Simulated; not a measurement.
# IrO: a trial structure relaxed, part 3 of 4

The task: take a trial cell of IrO to zero force and stress.

DFT PBE, scalar-relativistic, plane waves, PAW. Earlier steps stand in the parts before.

### 7 Rough relaxation on the coarse mesh (after the kick)

input.yaml

```yaml
crystal:
  lattice:
    - [2.7579633315, 0.0, 0.0]
    - [1.3450725766, 5.3045043201, 0.0]
    - [1.0755749391, 2.2593246881, 6.6468029339]
  atoms:
    - { symbol: Ir, position: [0.0019079248, 0.2486323686, 0.5006014084] }
    - { symbol: Ir, position: [0.9166461718, 0.2597447354, 0.0007848152] }
    - { symbol: Ir, position: [0.9980920752, 0.7513676314, 0.4993985916] }
    - { symbol: Ir, position: [0.0833538282, 0.7402552646, 0.9992151848] }
    - { symbol: O, position: [0.9654063229, 0.4040172602, 0.7146394655] }
    - { symbol: O, position: [0.0345936771, 0.5959827398, 0.2853605345] }
    - { symbol: O, position: [0.028008515, 0.897172693, 0.7153333922] }
    - { symbol: O, position: [0.971991485, 0.102827307, 0.2846666078] }
basis:
  ecutwfc: 420
kpoints:
  mp_grid: { grid: [6, 4, 4] }
hamiltonian:
  xc: pbe
scf:
  occupations: { method: gaussian, width: 0.1 }
  lower_state_search: "off"
output:
  forces: true
  stress: true
  eigenvalues: true
relax:
  adjacent_minimum: "off"
  f_tol: 0.04
  max_steps: 70
  cell: { stress_tol: 0.4 }
```

Launch:

```console
dft run input.yaml --threads 1 --pin off --max-ram 2560MiB --backend cpu --events-out ev --progress --plain --runs-dir out
```

The program printed:

```text
Warning: RAYON_NUM_THREADS=1 ignored (pool sized by the plan → 1); use --threads N
[... 9 set-up lines as earlier in the session ...]
Crystal: 8 atoms, lattice volume = 97.240 Å³
Basis set: ecut = 420 eV, 1905 PW (Γ), exchange–correlation on 40×80×96 points (8 copies of the dense FFT grid, shifted against one another)
Bands: 56, of which v1, the nominal top of the filled ones, is band 46 counted from 1 (45 counted from 0)
Symmetry: 2 space group operations
Space group: P-1 (ITA 2), of the structure as read, at distance tolerance 4.6e-5 Å
k-points: 52 of 96
[... 8 set-up lines as earlier in the session ...]
SCF iter   1: F=—  HF=-50002.080509 eV  |F-HF|=—  |Δ(HF+E_count)|=         —  Δρ=1.95e-2  dr2=2.52e-1  ethr=1.77e-3  ⟨swp⟩=5.4  Hψ=10343  notcnv=0  defer=24
preconditioner: auto → Kerker (q_TF=auto, 2.703 Å⁻¹)  [metal: Δε(μ)=0.011 eV  Ē_g=9.654 eV  σ=0.100 eV  W_gap=0.06  n_scr=32 (ndim 8)  ℏωp=29.2 eV  f_vac=0.008  D(μ)=4.91/eV (n_scr^D=48)]
SCF iter   2: F=—  HF=-50002.047639 eV  |F-HF|=—  |Δ(HF+E_count)|=   3.29e-2  Δρ=9.99e-3  dr2=8.85e-2  ethr=2.74e-4  ⟨swp⟩=1.0  Hψ=3380  notcnv=0  defer=25
SCF iter   3: F=—  HF=-50002.031394 eV  |F-HF|=—  |Δ(HF+E_count)|=   1.62e-2  Δρ=1.52e-3  dr2=3.82e-3  ethr=9.62e-5  ⟨swp⟩=2.1  Hψ=3277  notcnv=0  defer=25
SCF iter   4: F=—  HF=-50002.030759 eV  |F-HF|=—  |Δ(HF+E_count)|=   6.35e-4  Δρ=4.46e-4  dr2=8.63e-4  ethr=4.15e-6  ⟨swp⟩=2.6  Hψ=3952  notcnv=0  defer=25
SCF iter   5: F=—  HF=-50002.030690 eV  |F-HF|=—  |Δ(HF+E_count)|=   6.90e-5  Δρ=1.50e-4  dr2=3.61e-5  ethr=9.38e-7  ⟨swp⟩=1.0  Hψ=2765  notcnv=0  defer=25
SCF iter   6: F=—  HF=-50002.030498 eV  |F-HF|=—  |Δ(HF+E_count)|=   1.92e-4  Δρ=5.05e-5  dr2=5.38e-6  ethr=3.93e-8  ⟨swp⟩=2.1  Hψ=4073  notcnv=0  defer=25
SCF iter   7: F=—  HF=-50002.030498 eV  |F-HF|=—  |Δ(HF+E_count)|=   4.17e-7  Δρ=1.21e-5  dr2=1.78e-7  ethr=5.85e-9  ⟨swp⟩=1.5  Hψ=2950  notcnv=0  defer=25
SCF iter   8: F=-50002.030498 eV  HF=-50002.030498 eV  |F-HF|=4.53e-9  |Δ(HF+E_count)|=   2.72e-8  Δρ=3.37e-6  dr2=1.87e-8  ethr=1.09e-10  ⟨swp⟩=8.7  Hψ=10505  notcnv=0
SCF 1 converged in 8 iterations: F = -50002.030498 eV  dr2 = 1.87e-8
relax step   1: F+E_penalty+E_count = -50002.03049842 eV  Δ(F+E_penalty+E_count) = +0.000e0 eV  max|allowed force component| = 2.184e-1 eV/Å  Δτ_max = 0.0000 Å  P = +6.114 GPa  Ω = 97.240 Å³  (8 SCF iters, dr2 threshold 1.00e-7 eV, accepted)
Crystal: 8 atoms, lattice volume = 100.799 Å³
Basis set: ecut = 420 eV, 1979 PW (Γ), exchange–correlation on 40×80×96 points (8 copies of the dense FFT grid, shifted against one another)
[... 2 set-up lines as earlier in the session ...]
iter 1 solved again at ethr=2.10e-4 eV; its pass at ethr=3.10e-3 eV (dr2=1.93e-1 eV) is discarded
SCF iter   1: F=—  HF=-50002.252932 eV  |F-HF|=—  |Δ(HF+E_count)|=         —  Δρ=1.02e-2  dr2=1.95e-1  ethr=2.10e-4  ⟨swp⟩=1.2  Hψ=12182  notcnv=0
preconditioner: auto → LDOS  [metal: Δε(μ)=0.003 eV  Ē_g=9.477 eV  σ=0.100 eV  W_gap=0.02  n_scr=34 (ndim 8)  ℏωp=28.6 eV  f_vac=0.013  D(μ)=6.26/eV (n_scr^D=64)  β→1.0]
SCF iter   2: F=—  HF=-50002.245025 eV  |F-HF|=—  |Δ(HF+E_count)|=   7.91e-3  Δρ=3.62e-3  dr2=7.99e-3  ethr=2.10e-4  ⟨swp⟩=1.0  Hψ=2912  notcnv=0
SCF iter   3: F=—  HF=-50002.243109 eV  |F-HF|=—  |Δ(HF+E_count)|=   1.92e-3  Δρ=1.46e-3  dr2=1.63e-3  ethr=8.69e-6  ⟨swp⟩=2.1  Hψ=4908  notcnv=0
SCF iter   4: F=—  HF=-50002.242759 eV  |F-HF|=—  |Δ(HF+E_count)|=   3.50e-4  Δρ=5.32e-4  dr2=2.30e-4  ethr=1.78e-6  ⟨swp⟩=1.1  Hψ=2917  notcnv=0
SCF iter   5: F=—  HF=-50002.242471 eV  |F-HF|=—  |Δ(HF+E_count)|=   2.88e-4  Δρ=1.43e-4  dr2=3.41e-5  ethr=2.50e-7  ⟨swp⟩=2.8  Hψ=4679  notcnv=0
SCF iter   6: F=—  HF=-50002.242466 eV  |F-HF|=—  |Δ(HF+E_count)|=   4.89e-6  Δρ=3.77e-5  dr2=2.07e-6  ethr=3.70e-8  ⟨swp⟩=2.0  Hψ=3792  notcnv=0
SCF iter   7: F=-50002.242465 eV  HF=-50002.242465 eV  |F-HF|=6.67e-8  |Δ(HF+E_count)|=   3.33e-7  Δρ=1.19e-5  dr2=1.15e-7  ethr=8.70e-10  ⟨swp⟩=5.0  Hψ=10771  notcnv=0
SCF 2 converged in 7 iterations: F = -50002.242465 eV  dr2 = 1.15e-7
relax step   2: F+E_penalty+E_count = -50002.24246538 eV  Δ(F+E_penalty+E_count) = -2.120e-1 eV  max|allowed force component| = 1.574e-1 eV/Å  Δτ_max = 0.0310 Å  P = -1.260 GPa  Ω = 100.799 Å³  energy of the carried Pulay correction = -1.170e-2 eV  (7 SCF iters, dr2 threshold 8.00e-7 eV, accepted)
Crystal: 8 atoms, lattice volume = 100.202 Å³
Basis set: ecut = 420 eV, 1983 PW (Γ), exchange–correlation on 40×80×96 points (8 copies of the dense FFT grid, shifted against one another)
iter 1 solved again at ethr=1.69e-5 eV; its pass at ethr=3.10e-3 eV (dr2=1.55e-2 eV) is discarded
SCF iter   1: F=—  HF=-50002.272372 eV  |F-HF|=—  |Δ(HF+E_count)|=         —  Δρ=4.23e-3  dr2=1.56e-2  ethr=1.69e-5  ⟨swp⟩=1.4  Hψ=14080  notcnv=0
preconditioner: auto → LDOS  [metal: Δε(μ)=0.039 eV  Ē_g=9.490 eV  σ=0.100 eV  W_gap=0.22  n_scr=32 (ndim 8)  ℏωp=28.7 eV  f_vac=0.010  D(μ)=5.62/eV (n_scr^D=60)  β→1.0]
SCF iter   2: F=—  HF=-50002.271598 eV  |F-HF|=—  |Δ(HF+E_count)|=   7.74e-4  Δρ=1.71e-3  dr2=1.71e-3  ethr=1.69e-5  ⟨swp⟩=3.0  Hψ=5393  notcnv=0
SCF iter   3: F=—  HF=-50002.270984 eV  |F-HF|=—  |Δ(HF+E_count)|=   6.14e-4  Δρ=3.85e-4  dr2=1.33e-4  ethr=1.85e-6  ⟨swp⟩=2.0  Hψ=4890  notcnv=0
SCF iter   4: F=—  HF=-50002.270663 eV  |F-HF|=—  |Δ(HF+E_count)|=   3.21e-4  Δρ=8.13e-5  dr2=8.22e-6  ethr=1.44e-7  ⟨swp⟩=2.0  Hψ=4264  notcnv=0
SCF iter   5: F=-50002.270660 eV  HF=-50002.270661 eV  |F-HF|=3.13e-7  |Δ(HF+E_count)|=   1.94e-6  Δρ=2.32e-5  dr2=5.28e-7  ethr=8.70e-10  ⟨swp⟩=6.0  Hψ=11238  notcnv=0
SCF 3 converged in 5 iterations: F = -50002.270660 eV  dr2 = 5.28e-7
relax step   3: F+E_penalty+E_count = -50002.27066028 eV  Δ(F+E_penalty+E_count) = -2.819e-2 eV  max|allowed force component| = 6.822e-2 eV/Å  Δτ_max = 0.0150 Å  P = -0.667 GPa  Ω = 100.202 Å³  energy of the carried Pulay correction = -9.771e-3 eV  (5 SCF iters, dr2 threshold 8.00e-7 eV, accepted)
[... 10 lines left out ...]
relax step   4: F+E_penalty+E_count = -50002.27459576 eV  Δ(F+E_penalty+E_count) = -3.935e-3 eV  max|allowed force component| = 4.510e-2 eV/Å  Δτ_max = 0.0066 Å  P = -0.097 GPa  Ω = 99.928 Å³  energy of the carried Pulay correction = -8.879e-3 eV  (5 SCF iters, dr2 threshold 8.00e-7 eV, accepted)
[... 10 lines left out ...]
relax step   5: F+E_penalty+E_count = -50002.27511871 eV  Δ(F+E_penalty+E_count) = -5.230e-4 eV  max|allowed force component| = 2.910e-2 eV/Å  Δτ_max = 0.0091 Å  P = +0.138 GPa  Ω = 100.035 Å³  energy of the carried Pulay correction = -9.226e-3 eV  (6 SCF iters, dr2 threshold 1.27e-7 eV, accepted)
[... 9 lines left out ...]
relax step   6: F+E_penalty+E_count = -50002.27542124 eV  Δ(F+E_penalty+E_count) = -3.025e-4 eV  max|allowed force component| = 2.304e-2 eV/Å  Δτ_max = 0.0062 Å  P = -0.006 GPa  Ω = 100.054 Å³  energy of the carried Pulay correction = -9.290e-3 eV  (5 SCF iters, dr2 threshold 4.40e-7 eV, accepted)
[... 12 lines left out ...]
relax step   7: F+E_penalty+E_count = -50002.30094220 eV  Δ(F+E_penalty+E_count) = -2.552e-2 eV  max|allowed force component| = 2.311e-2 eV/Å  Δτ_max = 0.0000 Å  P = +0.377 GPa  Ω = 100.054 Å³  stress off target by 1.01e0 GPa  SCF on the basis re-selected at this cell (its energy is not comparable with the rows above)  (7 SCF iters)
[... 11 lines left out ...]
relax step   8: F+E_penalty+E_count = -50002.30307797 eV  Δ(F+E_penalty+E_count) = -2.136e-3 eV  max|allowed force component| = 1.817e-2 eV/Å  Δτ_max = 0.0072 Å  P = +0.015 GPa  Ω = 100.535 Å³  energy of the carried Pulay correction = -1.673e-3 eV  (5 SCF iters, dr2 threshold 8.00e-7 eV, accepted)
iter 1 solved again at ethr=7.53e-8 eV; its pass at ethr=3.10e-3 eV (dr2=6.92e-5 eV) is discarded
SCF iter   1: F=—  HF=-50002.304900 eV  |F-HF|=—  |Δ(HF+E_count)|=         —  Δρ=1.78e-4  dr2=2.13e-6  ethr=7.53e-8  ⟨swp⟩=3.4  Hψ=17702  notcnv=0
preconditioner: auto → LDOS  [metal: Δε(μ)=0.014 eV  Ē_g=9.492 eV  σ=0.100 eV  W_gap=0.08  n_scr=32 (ndim 8)  ℏωp=28.7 eV  f_vac=0.012  D(μ)=5.19/eV (n_scr^D=52)  β→1.0]
SCF iter   2: F=—  HF=-50002.305385 eV  |F-HF|=—  |Δ(HF+E_count)|=   4.84e-4  Δρ=2.31e-5  dr2=3.29e-7  ethr=2.32e-9  ⟨swp⟩=2.0  Hψ=4893  notcnv=0
SCF iter   3: F=—  HF=-50002.305385 eV  |F-HF|=—  |Δ(HF+E_count)|=   4.78e-8  Δρ=6.68e-6  dr2=6.25e-8  ethr=3.58e-10  ⟨swp⟩=2.0  Hψ=4476  notcnv=0
SCF iter   4: F=—  HF=-50002.305385 eV  |F-HF|=—  |Δ(HF+E_count)|=  7.93e-10  Δρ=2.75e-6  dr2=1.93e-8  ethr=6.79e-11  ⟨swp⟩=2.0  Hψ=4652  notcnv=0
SCF iter   5: F=-50002.305385 eV  HF=-50002.305385 eV  |F-HF|=1.40e-9  |Δ(HF+E_count)|=   3.87e-9  Δρ=1.08e-6  dr2=1.77e-9  ethr=5.57e-12  ⟨swp⟩=2.9  Hψ=9932  notcnv=0
SCF 9 converged in 5 iterations: F = -50002.305385 eV  dr2 = 1.77e-9
relax step   9: F+E_penalty+E_count = -50002.30538464 eV  Δ(F+E_penalty+E_count) = -2.307e-3 eV  max|allowed force component| = 1.797e-2 eV/Å  Δτ_max = 0.0000 Å  P = +0.027 GPa  Ω = 100.535 Å³  stress off target by 2.26e-1 GPa  SCF on the basis re-selected at this cell (its energy is not comparable with the rows above)  (5 SCF iters)
basis re-selected at this cell: Δ(F+E_penalty+E_count) = -2.307e-3 eV, ΔP = +0.011 GPa vs the last step (what re-selecting the basis moved, of the pressure what is left beyond the Pulay correction that the steps carried, after the strain that the cell walked since its last selection, with what the two solves' SCF thresholds leave and, on support functions, any second-order correction that the steps lacked; it is no measure of the basis error at this ecutwfc). This SCF's stress stands 2.26e-1 GPa from its target on what of the cell is left free (relax.cell.stress_tol is 4.00e-1 GPa) and its largest allowed force component is 1.80e-2 eV/Å (relax.f_tol is 4.00e-2 eV/Å): within both
SCF converged after 5 iterations
Free energy (F): -50002.305385 eV
Harris-Foulkes:  -50002.305385 eV  (|F-HF|=1.40e-9)
Internal energy: -50002.279456 eV  (E = F + TS)
E sigma→0 (E₀):  -50002.292420 eV
Entropy (-TS):   -0.025928 eV (-3.241 meV/atom)
Fermi energy:    15.947022 eV
--- Per-component energies (eV) ---
  E_band       = -838.172013
  E_kinetic    = 3182.111303
  E_local      = -7378.876559  (includes V_loc(G=0)·N_el)
  E_nonlocal   = 488.157112
  E_hartree    = 2752.014727
  E_xc         = -1356.795410
  E_vxc        = -1563.453570  (∫ρ·V_xc dr)
  E_paw        = -37526.009402  (= ΣΔE_a)
  E_vpaw       = -1070.150652  (= ΣTr[D̂ρ^β])
  E_aug_tail   = 0.010061  (compensation charges beyond the density's cutoff)
  E_ewald      = -10162.891288
  E_smearing   = -0.025928  (= −TS)
  E_closure    = 0.000000  (closes the sum)
  Σ components = -50002.305385   (vs F -50002.305385, Δ=0.00e0)
--- Forces (eV/Å), atoms counted from 1 ---
  atom   1  Ir     0.00042314    -0.00013212    -0.00376160
  atom   2  Ir    -0.00664660    -0.01797454    -0.00029566
  atom   3  Ir    -0.00042314     0.00013212     0.00376160
  atom   4  Ir     0.00664660     0.01797454     0.00029566
  atom   5  O      0.00388048     0.00090114     0.01657551
  atom   6  O     -0.00388048    -0.00090114    -0.01657551
  atom   7  O     -0.00309074    -0.00344314     0.01651999
  atom   8  O      0.00309074     0.00344314    -0.01651999
  max |Σ_I F_I| component: 0.00e0 eV/Å
--- Stress (GPa, compression-positive) ---
        0.137865      -0.117086      -0.054458
       -0.117085       0.034534       0.029085
       -0.054458       0.029085      -0.092132
  P = ⅓ Tr σ = 0.0268 GPa (0.268 kbar)
--- Band table (eV; the first three rows and the last of 52) ---
  k-point 0: bands = ["-76.8418", "-76.8159", "-76.3406", "-76.3208", "-34.2267", "-34.1546", "-34.0795", "-33.7282", "-33.6707", "-33.6338", "-33.0994", "-33.0199", "-32.9865", "-32.9314", "-32.9160", "-32.7168", "-5.2367", "-4.6118", "-3.9292", "-3.5382", "5.5726", "6.5458", "6.9911", "9.1864", "9.5168", "9.7560", "9.9852", "10.1205", "10.6135", "10.6180", "11.1932", "11.4299", "11.7746", "12.0386", "12.1465", "12.4496", "12.6812", "12.9758", "13.1151", "14.6430", "14.9258", "14.9540", "15.0953", "15.3351", "15.5731", "15.7099", "16.9932", "17.1083", "17.2363", "17.2690", "18.5555", "18.6485", "19.3561", "20.2460", "21.1776", "21.9678"]
  k-point 1: bands = ["-76.8418", "-76.8159", "-76.3406", "-76.3208", "-34.2266", "-34.1540", "-34.0795", "-33.7282", "-33.6712", "-33.6339", "-33.0994", "-33.0199", "-32.9865", "-32.9314", "-32.9160", "-32.7168", "-5.0928", "-4.4809", "-4.1302", "-3.7112", "6.0497", "6.9834", "7.1525", "9.0916", "9.2347", "9.2648", "9.3967", "9.7622", "10.4503", "10.6530", "11.2304", "11.5017", "11.8276", "12.0081", "12.2653", "12.3574", "12.3975", "12.8430", "13.6588", "14.8962", "15.0783", "15.2913", "15.4276", "15.5796", "15.6697", "15.7072", "16.7151", "16.9518", "16.9880", "17.8073", "18.4770", "18.9973", "19.0443", "20.0488", "21.3729", "21.7762"]
  k-point 2: bands = ["-76.8418", "-76.8159", "-76.3406", "-76.3208", "-34.2265", "-34.1535", "-34.0795", "-33.7282", "-33.6718", "-33.6341", "-33.0995", "-33.0199", "-32.9865", "-32.9314", "-32.9160", "-32.7168", "-4.8428", "-4.4356", "-4.2219", "-4.0115", "6.8900", "7.3823", "7.9142", "8.0715", "8.3225", "8.6492", "9.3576", "9.7635", "10.5116", "10.6414", "11.2813", "11.5089", "11.8288", "11.8511", "12.0324", "12.1116", "12.6506", "12.7818", "14.2267", "14.8954", "15.3122", "15.5858", "15.6414", "15.7147", "16.1038", "16.2447", "16.2939", "16.3867", "16.7153", "18.4003", "18.5283", "18.6058", "19.5916", "19.6158", "21.3008", "21.5877"]
  k-point 51: bands = ["-76.8156", "-76.8156", "-76.3178", "-76.3163", "-34.0907", "-34.0907", "-33.9694", "-33.9693", "-33.6275", "-33.6242", "-33.2751", "-33.2750", "-33.2116", "-33.2111", "-32.8995", "-32.8650", "-4.1904", "-4.1630", "-3.7448", "-3.7210", "7.0851", "7.1089", "8.4219", "8.5205", "8.7262", "8.7687", "9.0659", "9.2529", "9.6286", "9.6317", "10.6187", "10.6263", "12.1311", "12.2819", "12.7329", "12.7651", "14.0154", "14.0534", "14.1377", "14.2542", "14.5145", "14.8655", "15.0353", "15.2803", "15.7452", "15.8222", "17.8902", "17.9160", "18.2900", "18.3044", "19.1780", "19.2310", "20.8148", "21.0216", "21.1849", "21.2145"]
--- Relaxed structure (7 steps of the walk, 7 accepted, 2 SCFs on fresh bases) ---
  F+E_penalty+E_count = -50002.30538464 eV   max|allowed force component| = 1.797e-2 eV/Å   (the final SCF, on the basis selected at the relaxed cell)
  cell:  # Å, volume = 100.5354 Å³
    - [2.7967388268269313, -0.10108750242250897, -0.08794461534882353]
    - [1.1695578290428925, 5.269515901670811, 0.12119070623696088]
    - [0.7959359542848845, 2.4316001647487897, 6.815607268991393]
  atoms:
    - { symbol: Ir, position: [-9.940912574078753e-6, 0.24980238138905317, 0.500382887049772] }
    - { symbol: Ir, position: [0.9184347289205925, 0.25697965720589794, 1.2620697455256388e-5] }
    - { symbol: Ir, position: [1.0000099409125742, 0.7501976186109465, 0.4996171129502281] }
    - { symbol: Ir, position: [0.08156527107940742, 0.7430203427941018, 0.9999873793025448] }
    - { symbol: O, position: [0.9665704871965846, 0.394277040206517, 0.716682873832747] }
    - { symbol: O, position: [0.03342951280341542, 0.605722959793483, 0.2833171261672531] }
    - { symbol: O, position: [0.03339073659659335, 0.8891345718606474, 0.7166825180809835] }
    - { symbol: O, position: [0.9666092634034066, 0.1108654281393526, 0.2833174819190165] }
```

It took 58 s on 1 thread of Intel Xeon 6975P-C (Granite Rapids), shared host; peak memory 0.54 GiB.

Step by step:

| step | E - E(step 1) (eV/cell) | largest force component (eV/Å) | pressure (GPa) | volume (Å³) |
| --- | --- | --- | --- | --- |
| 1 | 0.0000 | 0.2184 | 6.11 | 97.24 |
| 2 | -0.2120 | 0.1574 | -1.26 | 100.80 |
| 3 | -0.2402 | 0.0682 | -0.67 | 100.20 |
| 4 | -0.2441 | 0.0451 | -0.10 | 99.93 |
| 5 | -0.2446 | 0.0291 | 0.14 | 100.03 |
| 6 | -0.2449 | 0.0230 | -0.01 | 100.05 |
| 7 | -0.2704 | 0.0231 | 0.38 | 100.05 |
| 8 | -0.2726 | 0.0182 | 0.02 | 100.54 |
| 9 | -0.2749 | 0.0180 | 0.03 | 100.54 |

Step 1 is the start. Steps 7, 9 each repeat the geometry before them on a plane-wave basis chosen anew, so the energy can jump there without any move.

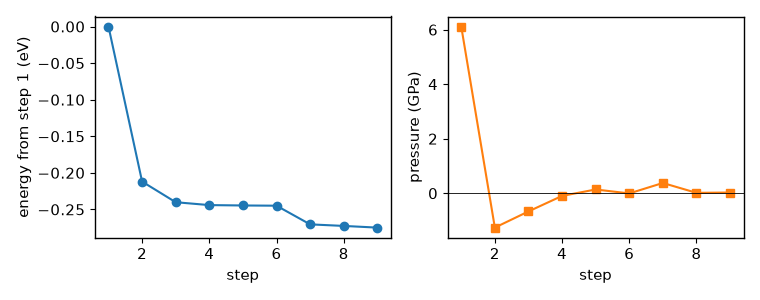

Energy and pressure along the relaxation.

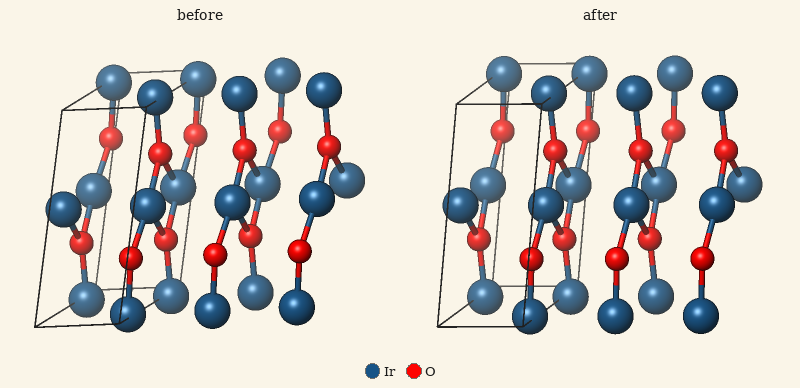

Before and after, at one scale.

|  | before | after | change |
| --- | --- | --- | --- |
| a (Å) | 2.758 | 2.800 | +1.5 % |
| b (Å) | 5.472 | 5.399 | -1.3 % |
| c (Å) | 7.102 | 7.280 | +2.5 % |
| α (°) | 69.78 | 68.24 | -2.2 % |
| β (°) | 81.29 | 86.12 | +5.9 % |
| γ (°) | 75.77 | 79.61 | +5.1 % |
| volume (Å³/atom) | 12.16 | 12.57 | +3.4 % |
| shortest distance (Å) | 1.906 | 1.920 | +0.8 % |
| space group (0.01 Å) | P-1 | C2/m | changed |

The run keeps the 2 symmetry operations of the start, so it could not have lowered the symmetry.

### 8 Spin check on a coarse mesh (after the kick)

input.yaml

```yaml
crystal:
  lattice:
    - [2.6995532288, -6.7613642385, 0.0]
    - [2.6995532288, 6.7613642385, 0.0]
    - [-0.5051960988, 0.0, 2.7539930838]
  atoms:
    - { symbol: Ir, position: [0.7501852684, 0.2498147316, 0.5], spin: 1.0 }
    - { symbol: Ir, position: [0.7430078574, 0.7430078574, 0.4184446698], spin: 1.0 }
    - { symbol: Ir, position: [0.2498147316, 0.7501852684, 0.5], spin: 1.0 }
    - { symbol: Ir, position: [0.2569921426, 0.2569921426, 0.5815553302], spin: 1.0 }
    - { symbol: O, position: [0.6057106096, 0.889040086, 0.4665804281] }
    - { symbol: O, position: [0.3942893904, 0.110959914, 0.5334195719] }
    - { symbol: O, position: [0.110959914, 0.3942893904, 0.5334195719] }
    - { symbol: O, position: [0.889040086, 0.6057106096, 0.4665804281] }
basis:
  ecutwfc: 420
kpoints:
  mp_grid: { grid: [4, 4, 6] }
hamiltonian:
  xc: pbe
scf:
  occupations: { method: gaussian, width: 0.1 }
  lower_state_search: "off"
output:
  forces: true
  stress: true
  eigenvalues: true
  populations: true
magnetization:
  spin_polarized: true
```

Launch:

```console
dft run input.yaml --threads 1 --pin off --max-ram 2560MiB --backend cpu --events-out ev --progress --plain --runs-dir out
```

The program printed (excerpt; [...] marks lines left out):

```text
[...]
SCF converged after 17 iterations
Magnetization: 0.0000 μB (46.0000 up, 46.0000 down)
Absolute magnetization: 0.0000 μB (∫|ρ↑−ρ↓|, with the PAW one-centre terms)
Spin contamination: 0.0000 ħ² per cell (⟨S²⟩ above its minimum at these occupations)
[...]
Free energy (F): -50002.305454 eV
[...]
E sigma→0 (E₀):  -50002.292489 eV
Entropy (-TS):   -0.025929 eV (-3.241 meV/atom)
Fermi energy:    15.946944 eV
[...]
  P = ⅓ Tr σ = 0.0279 GPa (0.279 kbar)
--- Band table (eV; the first three rows and the last of 68) ---
[...]
--- Löwdin populations: 8 sites ---
  site symbol       q [e]    m [muB]
     0     Ir     16.1003     0.0000
     1     Ir     16.4529     0.0000
     2     Ir     16.1003     0.0000
     3     Ir     16.4529     0.0000
     4      O      6.6047     0.0000
     5      O      6.6047     0.0000
     6      O      6.6047     0.0000
     7      O      6.6047     0.0000
  spilling = 0.005163 (of n_electrons = 92.000000)
```

Wall time 20 s (1 thread of Intel Xeon 6975P-C (Granite Rapids), shared host); peak memory 0.58 GiB.

Per atom:

```csv
atom,Löwdin electrons
Ir1,16.10
Ir2,16.45
Ir3,16.10
Ir4,16.45
O5,6.60
O6,6.60
O7,6.60
O8,6.60
```

The Löwdin counts miss 0.48 of the 92 electrons, which the atomic orbitals do not span, so they are no charges.

The same cell is solved with trial moments on Ir. The largest site moment that stays is 0.00 μB and the cell's total 0.00 μB. The workflow keeps spin only above 0.25 μB on a site, so the next run goes without spin.

(Continued in part 4 of 4.)
